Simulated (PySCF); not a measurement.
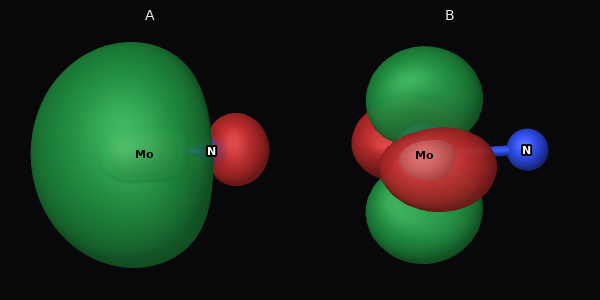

MoN (charge −1, triplet). Two frontier α-spin orbitals, each drawn at the value that holds 80 % of its norm (green and red are the two phases), in no order; of a degenerate pair one member is drawn.

⟨S²⟩ = 2.11, above the pure value of 2.00; core potentials replace the inner electrons of Mo.

Method: PBE0/def2-TZVPPD, non-relativistic Hamiltonian with scalar-relativistic core potentials where named, at a bond length of 1.629 Å (PySCF).

Q: Name the orbitals and rank them from lowest to highest energy.

A: Orbital B: δ, occupied in this spin, −1.08 eV; almost wholly on Mo.
Orbital A: σ, occupied in this spin, −0.11 eV; mainly on Mo (100 %).
